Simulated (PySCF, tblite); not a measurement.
**C6H7BF2: geometry, infrared bands and NMR shifts**

Aim: predict the infrared bands and NMR shifts of C6H7BF2 (`BC1(C(F)F)C=CC=C1`).

The runs use tblite 0.8.0 and PySCF 2.14.0, with density-fitted response routines of our own; the level of theory stands in each step. All values are computed, except where a source is named. Atoms count from 0, in the outputs and in this text.

### 1 The molecule as given

16 atoms, charge 0, multiplicity 1; geometry from: force field or distance geometry start.

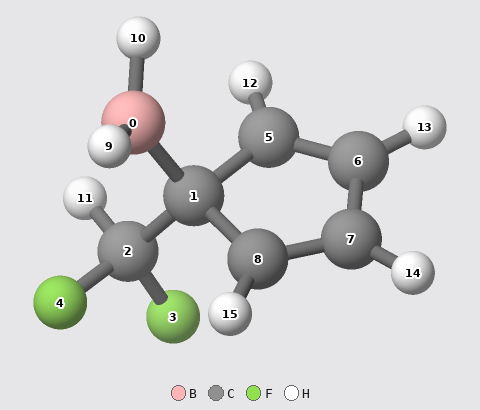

The starting geometry (boron pink, carbon grey, fluorine green, hydrogen white), atoms numbered.

### 2 Optimising the geometry with GFN2-xTB

The job: settings as JSON, then the geometry in Å.

```
{"job": {"kind": "relax", "xc": "GFN2-xTB", "basis": "xTB"}, "charge": 0, "multiplicity": 1}
B     -0.777600     1.648900    -0.057300
C     -0.381900     0.135400    -0.054200
C     -1.571100    -0.711100    -0.343500
F     -1.336900    -2.045200    -0.370300
F     -2.537000    -0.475400     0.632900
C      0.714200    -0.019400    -1.037100
C      1.846900    -0.392600    -0.454900
C      1.605200    -0.525200     0.981600
C      0.336500    -0.232800     1.209200
H     -1.023600     2.181900     0.976500
H     -0.434000     2.307200    -0.980000
H     -2.024000    -0.400300    -1.335000
H      0.579400     0.164700    -2.077200
H      2.780600    -0.564900    -0.995800
H      2.347900    -0.818900     1.699300
H     -0.132100    -0.243300     2.194600
```

Launch:

```
$ OMP_NUM_THREADS=1 python probes_run.py task.json out
```

This one command runs all jobs of the session in turn.

Output:

```text
step      E/eV     max force
  0    -736.01365    1.695
  1    -736.13631    1.134
  2    -736.18712    0.650
  3    -736.22099    0.525
  4    -736.26105    0.264
  5    -736.26825    0.209
  6    -736.27638    0.171
  7    -736.28114    0.213
  8    -736.28540    0.207
  9    -736.28836    0.183
 10    -736.29138    0.190
 11    -736.29450    0.121
 12    -736.29661    0.104
 13    -736.29809    0.088
 14    -736.29960    0.094
 15    -736.30145    0.106
 16    -736.30331    0.110
 17    -736.30484    0.092
 18    -736.30600    0.087
 19    -736.30693    0.077
 20    -736.30779    0.072
 21    -736.30863    0.078
 22    -736.30959    0.099
 23    -736.31081    0.100
 24    -736.31213    0.089
 25    -736.31308    0.073
 26    -736.31363    0.067
 27    -736.31408    0.058
 28    -736.31470    0.055
 29    -736.31540    0.055
 30    -736.31588    0.039
 31    -736.31608    0.035
 32    -736.31620    0.031
 33    -736.31635    0.034
 34    -736.31656    0.045
 35    -736.31679    0.040
 36    -736.31700    0.031
 37    -736.31722    0.038
 38    -736.31749    0.044
 39    -736.31777    0.043
 40    -736.31797    0.041
 41    -736.31808    0.030
 42    -736.31816    0.025
 43    -736.31826    0.024
 44    -736.31834    0.019
 45    -736.31839    0.022
 46    -736.31844    0.018
 47    -736.31850    0.021
 48    -736.31857    0.022
 49    -736.31866    0.025
 50    -736.31876    0.034
 51    -736.31892    0.035
 52    -736.31914    0.046
 53    -736.31944    0.049
 54    -736.31976    0.047
 55    -736.32007    0.051
 56    -736.32041    0.043
 57    -736.32084    0.068
 58    -736.32134    0.073
 59    -736.32190    0.070
 60    -736.32265    0.082
 61    -736.32376    0.093
 62    -736.32499    0.178
 63    -736.32489    0.236
 64    -736.32836    0.173
 65    -736.33043    0.147
 66    -736.33378    0.243
 67    -736.33954    0.394
 68    -736.35543    0.531
 69    -736.35909    0.835
 70    -736.28309    2.537
 71    -736.38565    1.190
 72    -736.39736    0.615
 73    -736.41362    0.209
 74    -736.42161    0.343
 75    -736.43211    0.412
 76    -736.45087    0.338
 77    -736.45942    0.400
 78    -736.47205    0.312
 79    -736.48676    0.356
 80    -736.51189    0.474
 81    -736.52551    0.420
 82    -736.54782    0.315
 83    -736.56285    0.466
 84    -736.58099    0.438
 85    -736.59610    0.284
 86    -736.60940    0.297
 87    -736.61806    0.341
 88    -736.62591    0.193
 89    -736.63267    0.163
 90    -736.63588    0.171
 91    -736.64036    0.178
 92    -736.64550    0.134
 93    -736.64921    0.117
 94    -736.65175    0.120
 95    -736.65399    0.098
 96    -736.65560    0.095
 97    -736.65678    0.076
 98    -736.65766    0.061
 99    -736.65833    0.054
100    -736.65885    0.071
101    -736.65937    0.084
102    -736.66011    0.078
103    -736.66112    0.078
104    -736.66242    0.103
105    -736.66385    0.092
106    -736.66508    0.073
107    -736.66594    0.051
108    -736.66653    0.059
109    -736.66701    0.063
110    -736.66748    0.056
111    -736.66791    0.042
112    -736.66816    0.037
113    -736.66833    0.032
114    -736.66845    0.021
115    -736.66853    0.020
116    -736.66859    0.020
117    -736.66865    0.019
118    -736.66872    0.020
119    -736.66884    0.024
120    -736.66903    0.041
121    -736.66936    0.065
122    -736.66982    0.077
123    -736.67033    0.067
124    -736.67078    0.056
125    -736.67111    0.049
126    -736.67137    0.047
127    -736.67167    0.060
128    -736.67195    0.053
129    -736.67223    0.042
130    -736.67246    0.034
131    -736.67266    0.031
132    -736.67281    0.034
133    -736.67295    0.037
134    -736.67307    0.029
135    -736.67317    0.024
136    -736.67323    0.022
137    -736.67328    0.029
138    -736.67331    0.015
139    -736.67333    0.008
```

Relaxation path: (not every step is listed)

```csv
step,energy from step 0 (eV),largest force (eV/Å)
0,0.0000,1.6954
1,-0.1227,1.1337
2,-0.1735,0.6496
3,-0.2073,0.5248
4,-0.2474,0.2639
5,-0.2546,0.2087
6,-0.2627,0.1706
7,-0.2675,0.2131
8,-0.2717,0.2070
20,-0.2941,0.0722
32,-0.3025,0.0311
44,-0.3047,0.0194
56,-0.3068,0.0426
68,-0.3418,0.5315
80,-0.4982,0.4739
92,-0.6318,0.1344
104,-0.6488,0.1028
116,-0.6549,0.0197
128,-0.6583,0.0533
134,-0.6594,0.0294
135,-0.6595,0.0236
136,-0.6596,0.0220
137,-0.6596,0.0288
138,-0.6597,0.0147
139,-0.6597,0.0079
```

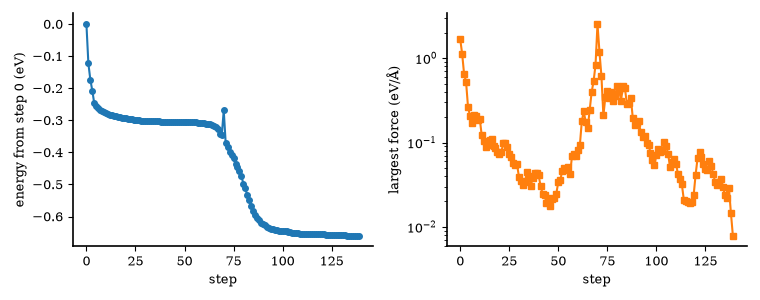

Energy and force, step by step.

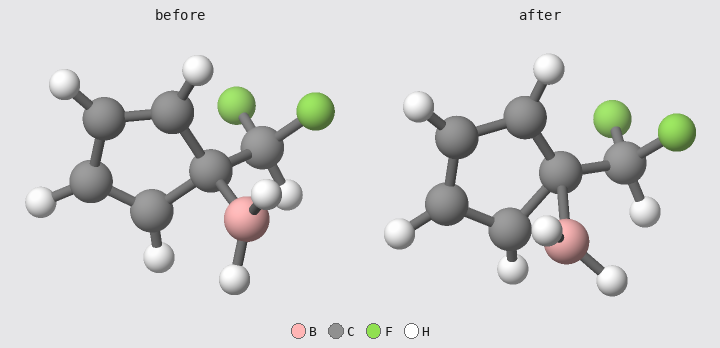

Before and after, at one scale.

Close pairs (by a distance rule), those that changed most:

```csv
bond,before (Å),after (Å),change (Å)
B0–C5,2.443,1.692,-0.751
B0–C1,1.564,1.736,+0.172
C5–C6,1.327,1.420,+0.093
C1–C8,1.499,1.419,-0.080
C6–C7,1.463,1.386,-0.077
C7–C8,1.322,1.387,+0.065
C2–F4,1.394,1.359,-0.035
C2–H11,1.133,1.100,-0.033
```

The final coordinates are the input of the step that follows.

### 3 Infrared spectrum with GFN2-xTB

The job: settings as JSON, then the geometry in Å.

```
{"job": {"kind": "ir", "xc": "GFN2-xTB", "basis": "xTB"}, "charge": 0, "multiplicity": 1}
B     -0.200400     1.472411    -0.283052
C     -0.423921    -0.226298    -0.003495
C     -1.789602    -0.715433    -0.355968
F     -1.824089    -2.077956    -0.397279
F     -2.711456    -0.362759     0.577787
C      0.618184     0.157248    -0.964306
C      1.851834     0.018635    -0.273864
C      1.611988    -0.391719     1.027685
C      0.246004    -0.555220     1.203928
H      0.330556     2.074751     0.563546
H     -1.011408     1.987214    -0.953908
H     -2.143679    -0.350949    -1.331881
H      0.516302     0.090131    -2.033411
H      2.813955     0.259668    -0.689584
H      2.357706    -0.528086     1.788543
H     -0.249572    -0.842694     2.113847
```

Output:

```text
mode    cm-1     km/mol
  1      46.9      1.76
  2     109.6      0.04
  3     184.4      4.37
  4     233.5      1.80
  5     277.3      2.46
  6     355.6      4.80
  7     397.9      4.81
  8     471.8     17.66
  9     530.3      2.48
 10     556.2      0.15
 11     626.4      2.68
 12     719.1     38.10
 13     755.6     44.40
 14     781.8     32.95
 15     802.5      1.82
 16     814.9     25.01
 17     846.5     10.38
 18     855.9     24.57
 19     870.9      2.52
 20     905.8     96.27
 21     916.9      6.10
 22     990.0    222.11
 23    1041.2     99.27
 24    1062.3     12.57
 25    1080.5     27.52
 26    1104.3      7.61
 27    1170.1     14.42
 28    1191.5     47.68
 29    1241.1      9.22
 30    1260.0      8.40
 31    1286.5     49.92
 32    1354.7     30.14
 33    1386.8     75.25
 34    1426.0      8.76
 35    1480.9     24.71
 36    2628.8    137.57
 37    2689.4     92.37
 38    2897.7     28.84
 39    3114.4      7.40
 40    3132.5     10.42
 41    3138.7     12.32
 42    3153.6     19.54
```

Which atoms move in the most intense modes:

```csv
cm⁻¹,km/mol,atoms
906,96.3,"H12 27 %, H10 20 %, H9 16 %, B0 13 %"
990,222.1,"C2 64 %, F3 20 %, F4 11 %"
1041,99.3,"C2 41 %, F4 18 %"
1192,47.7,"H9 37 %, H10 34 %"
1286,49.9,"H11 27 %, C2 20 %, C5 14 %, C6 10 %"
1387,75.2,"C1 39 %, C5 23 %, C6 12 %"
2629,137.6,"H10 83 %, H9 12 %"
2689,92.4,"H9 81 %, B0 10 %"
```

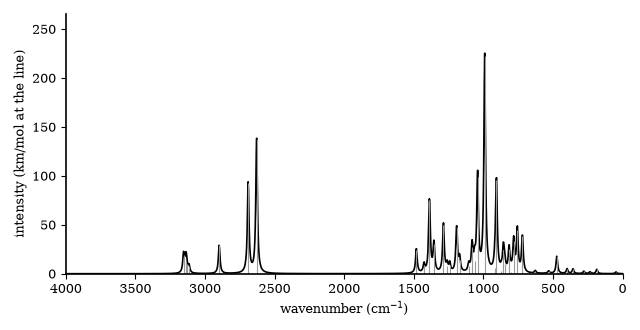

The infrared spectrum from these modes, unscaled. Lines are broadened to a width of 14 cm⁻¹ (Lorentzian).

The optimised geometry no longer has the bonds of the starting formula, so what follows describes that rearranged structure.

### 4 Chemical shifts: PBE0/pcSseg-1

Same as in step 3 but for these lines:

```diff
@@ -1,2 +1,2 @@
-{"job": {"kind": "ir", "xc": "GFN2-xTB", "basis": "xTB"}, "charge": 0, "multiplicity": 1}
+{"job": {"kind": "nmr", "xc": "PBE0", "basis": "pcSseg-1"}, "charge": 0, "multiplicity": 1}
 B     -0.200400     1.472411    -0.283052
```

With the program's defaults for keys left out, this is: GIAO PBE0/pcSseg-1 NMR shielding, non-relativistic, gas phase.

Output:

```text
coarse grid: 14120 points
cycle   1  E = -456.6295171921  dE =  1.575e+00  |g| = 7.066e-01  |ddm| = 3.728e+00
cycle   2  E = -456.5624065199  dE =  6.711e-02  |g| = 9.960e-01  |ddm| = 1.180e+00
cycle   3  E = -456.7209615487  dE = -1.586e-01  |g| = 5.916e-02  |ddm| = 6.980e-01
cycle   4  E = -456.7213099511  dE = -3.484e-04  |g| = 4.518e-02  |ddm| = 1.102e-01
cycle   5  E = -456.7217948899  dE = -4.849e-04  |g| = 1.136e-02  |ddm| = 5.702e-02
cycle   6  E = -456.7218223491  dE = -2.746e-05  |g| = 4.340e-03  |ddm| = 1.415e-02
cycle   7  E = -456.7218273560  dE = -5.007e-06  |g| = 6.607e-04  |ddm| = 5.372e-03
final grid: 139272 points
cycle   8  E = -456.7852442079  dE = -5.419e-05  |g| = 8.320e-03  |ddm| = 4.460e-02
cycle   9  E = -456.7852367121  dE =  7.496e-06  |g| = 1.060e-02  |ddm| = 2.145e-02
cycle  10  E = -456.7852616473  dE = -2.494e-05  |g| = 1.051e-03  |ddm| = 1.157e-02
cycle  11  E = -456.7852618462  dE = -1.989e-07  |g| = 2.503e-04  |ddm| = 1.069e-03
cycle  12  E = -456.7852618553  dE = -9.125e-09  |g| = 1.002e-04  |ddm| = 2.963e-04
cycle  13  E = -456.7852618575  dE = -2.188e-09  |g| = 3.250e-05  |ddm| = 1.283e-04
cycle  14  E = -456.7852618578  dE = -2.497e-10  |g| = 1.212e-05  |ddm| = 4.495e-05
converged SCF energy = -456.7852618578

GIAO shielding tensors (ppm)
atom      isotropic    diamagn.    paramagn.     s11        s22        s33       span
  0 B       56.998     194.968    -137.970    -39.432    101.307    109.121    148.552
  1 C       84.643     262.664    -178.020     49.734     64.043    140.153     90.418
  2 C       66.675     233.060    -166.384     50.498     67.883     81.644     31.146
  3 F      275.626     472.219    -196.593    185.354    301.354    340.169    154.815
  4 F      304.137     472.459    -168.322    192.834    337.719    381.858    189.024
  5 C       99.256     253.236    -153.980     51.476     91.458    154.833    103.356
  6 C        7.336     252.995    -245.659   -107.173    -25.204    154.384    261.557
  7 C       53.729     254.268    -200.539    -27.451     31.866    156.773    184.225
  8 C        9.591     248.518    -238.927    -97.245    -33.407    159.425    256.670
  9 H       28.986      30.599      -1.614     23.940     28.928     34.089     10.149
 10 H       28.376      31.228      -2.852     23.052     27.928     34.148     11.096
 11 H       24.650      27.841      -3.191     21.839     24.223     27.887      6.048
 12 H       25.970      32.185      -6.215     21.954     26.732     29.224      7.270
 13 H       23.146      30.655      -7.509     20.681     23.232     25.525      4.844
 14 H       24.998      30.502      -5.505     23.200     25.536     26.257      3.057
 15 H       22.823      31.128      -8.306     19.368     22.407     26.693      7.325
```

It took 67 s on 1 thread of AMD EPYC, shared host; peak memory 0.84 GiB.

The references, computed at this level on geometries of the same kind, shield at (ppm): 1H TMS 31.72, 13C TMS 186.9, 19F CFCl3 170.9, 11B BF3·OEt2 100.1. Their shielding less the atom's gives the shift. The references are single molecules in the gas phase. Each atom is listed at this fixed geometry, with no averaging over motion; a spectrum would average atoms that exchange fast.

```csv
atoms,σ (ppm),δ (ppm)
C6,7.3,179.6
C8,9.6,177.3
C7,53.7,133.2
C2,66.7,120.3
C1,84.6,102.3
C5,99.3,87.7
H15,22.82,8.89
H13,23.15,8.57
H11,24.65,7.07
H14,25.00,6.72
H12,25.97,5.75
H10,28.38,3.34
H9,28.99,2.73
B0,57.0,43.1
F3,275.6,-104.7
F4,304.1,-133.2
```

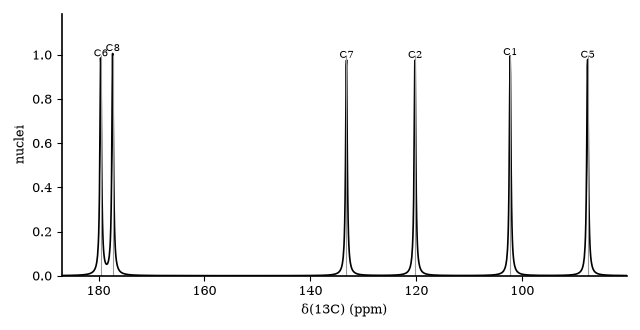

13C lines at the computed shifts, without couplings. Lines are broadened to a width of 0.37 ppm (Lorentzian).

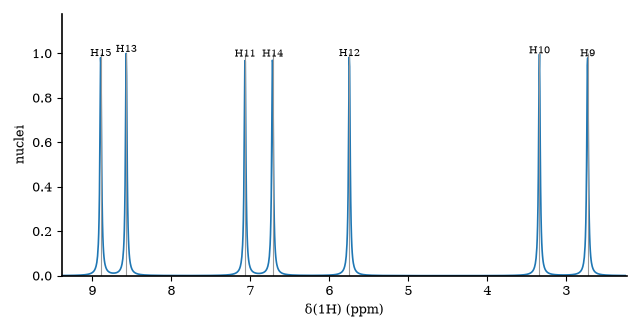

1H lines at the computed shifts, without couplings. Lines are broadened to a width of 0.02 ppm (Lorentzian).

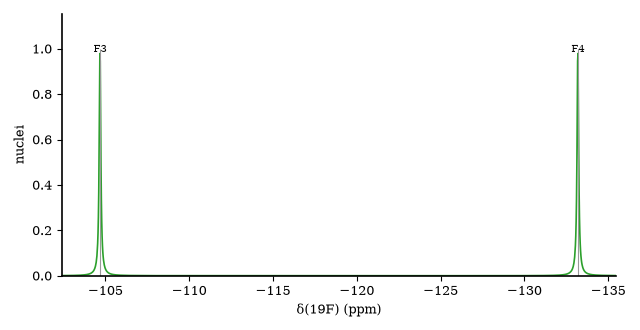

19F lines at the computed shifts, without couplings. Lines are broadened to a width of 0.11 ppm (Lorentzian).

Charges from the same density, by scheme (e):

```csv
atoms,Mulliken,IAO,Hirshfeld,ESP fit
B0,0.03,-0.09,0.04,0.00
C1,-0.55,-0.09,-0.05,-0.07
C2,0.70,0.45,0.15,0.31
F3,-0.30,-0.31,-0.12,-0.21
F4,-0.30,-0.31,-0.11,-0.21
C5,-0.21,-0.21,-0.07,-0.17
C6,0.04,-0.06,0.01,-0.05
C7,-0.10,-0.19,-0.06,-0.27
C8,0.10,-0.06,0.01,-0.01
```

ESP fit charges:

B0 0.00; C1 -0.07; C2 0.31; F3 -0.21; F4 -0.21; C5 -0.17; C6 -0.05; C7 -0.27; C8 -0.01; H9 -0.04; H10 -0.06; H11 0.11; H12 0.16; H13 0.16; H14 0.18; H15 0.17

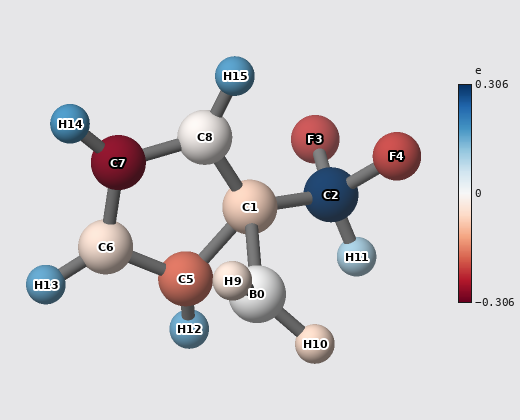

ESP fit charges, as colours on the atoms.

Mayer bond orders: B0–C1 0.49, C1–C2 1.01, C2–F3 0.98, C2–F4 0.95, C1–C5 0.94, C5–C6 1.26, C6–C7 1.42, C7–C8 1.42, C8–C1 1.25.

Ring of atoms C1, C5, C6, C7, C8: NICS(0) -8.2, NICS(1) -9.5, NICS(1)zz -20.2 ppm.

The two faces differ (NICS(1)zz -23.5 and -16.9 ppm).

Orbitals, density, ELF and potential are computed afterwards from the orbital file.

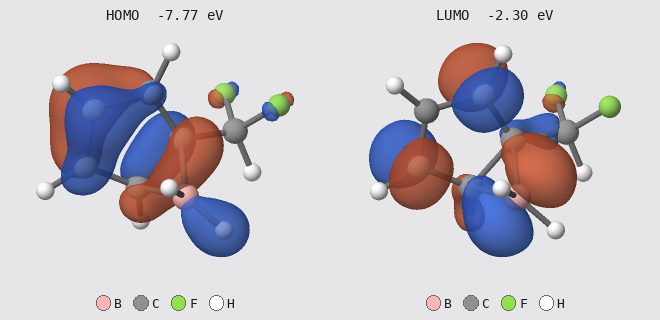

PBE0/pcSseg-1 orbitals near the gap, drawn at the value that encloses 70 % of each; the two colours are the two signs.

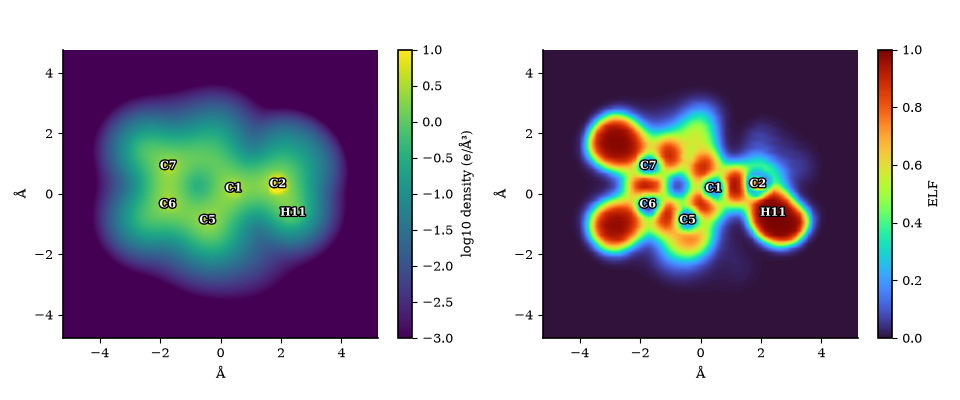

Density (left) and ELF (right) in a plane through or near 6 of the atoms.

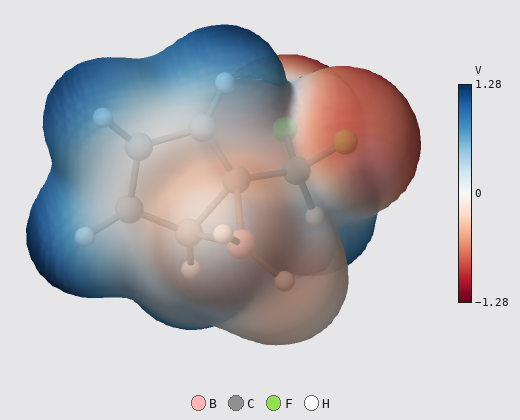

Electrostatic potential on the surface of density 0.002 e/bohr³; red is low, blue high. It runs from -0.92 V near F3 to 1.28 V near H13.

### 5 Outcome

| quantity | value |
| --- | --- |
| strongest single infrared mode (GFN2-xTB) | 990 cm⁻¹, 222 km/mol |
| zero-point energy (GFN2-xTB) | 71.3 kcal/mol |
| 13C shifts against TMS (PBE0/pcSseg-1) | 179.6, 177.3, 133.2, 120.3, 102.3, 87.7 ppm |
| 1H shifts against TMS (PBE0/pcSseg-1) | 8.89, 8.57, 7.07, 6.72, 5.75, 3.34, 2.73 ppm |
| 11B shifts against BF3·OEt2 (PBE0/pcSseg-1) | 43.1 ppm |
| 19F shifts against CFCl3 (PBE0/pcSseg-1) | -104.7, -133.2 ppm |
| surface potential, least and greatest | -0.92 V and 1.28 V |

Relaxing lowered the energy by 0.660 eV in 139 steps; the bonded pair that moved most is B0–C5, from 2.443 to 1.692 Å. All 42 modes are real, so the xTB geometry is a minimum. The strongest single mode, at 990 cm⁻¹, moves mainly C2. Unscaled tight-binding wavenumbers are off by several per cent, some by more. Its intensities can rank the bands wrongly. The structure rearranged or came apart on optimisation; the results belong to the end geometry, not to the formula as drawn. Shifts at one fixed geometry are not the observed spectrum, which averages over the motion. By nearest atom (PBE0/pcSseg-1), the HOMO sits on C7 29 %; C1 17 % and the LUMO on C6, C8 about 21 % each; B0 21 %.
